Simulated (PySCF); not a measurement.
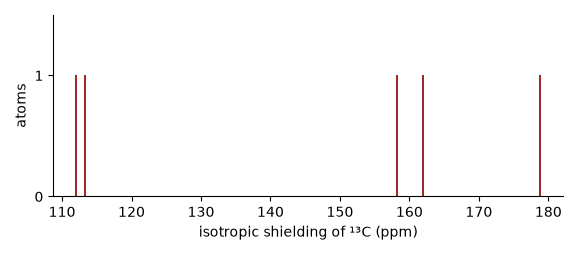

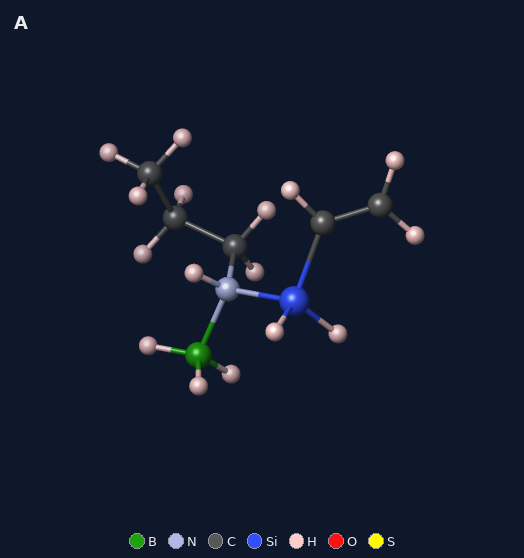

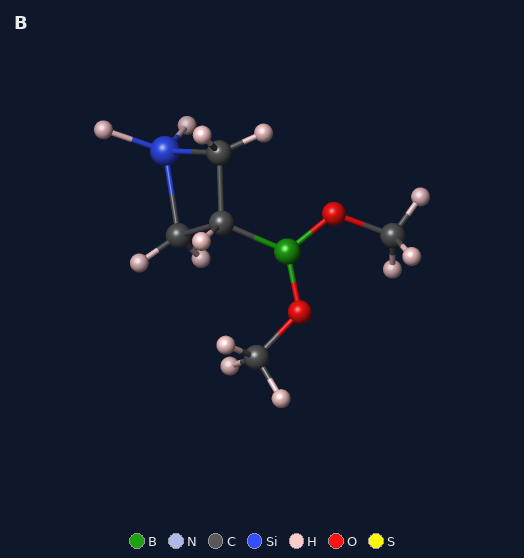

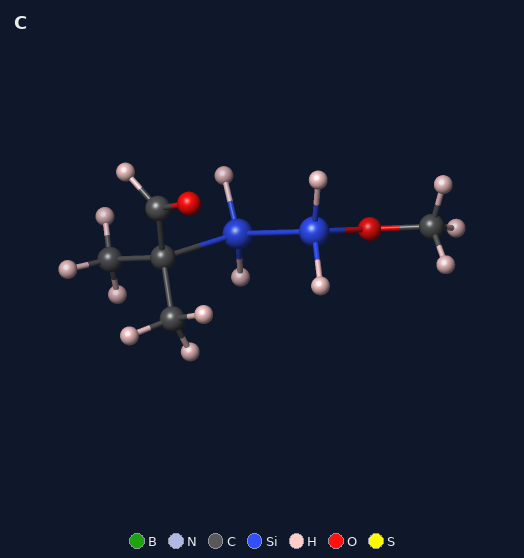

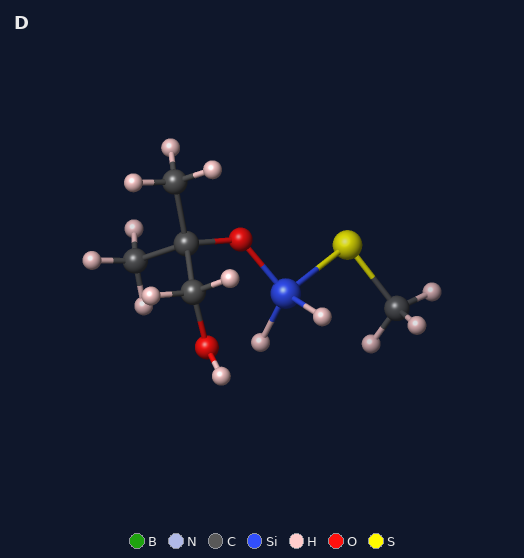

The sticks are computed shieldings of one of the molecules, for one fixed geometry (GFN2-xTB) with near-equal lines merged to their mean. Low shielding means a high chemical shift. Method: GIAO PBE0/pcSseg-1 NMR shielding, non-relativistic, gas phase (PySCF 2.14.0).

Which molecule gives this pattern?

D, `CS[SiH2]OC(C)(C)CO`. Its 5 C atoms give lines at 112.1, 113.3, 158.2, 162.0, 178.8 ppm.

The geometry is semi-empirical. Around B, Si such bond lengths and angles can be off by a tenth of an ångström or more and by several degrees, and values that hang on the shape move with them.

Time and hardware: 4 timed runs behind this (PBE0/pcSseg-1 NMR shielding; inputs of 22 to 24 atoms) took 1.7 to 3.1 min of wall time each, on one thread of Intel Xeon at 2.5 GHz or Intel Xeon at 2.7 GHz. The hosts were shared with other jobs.
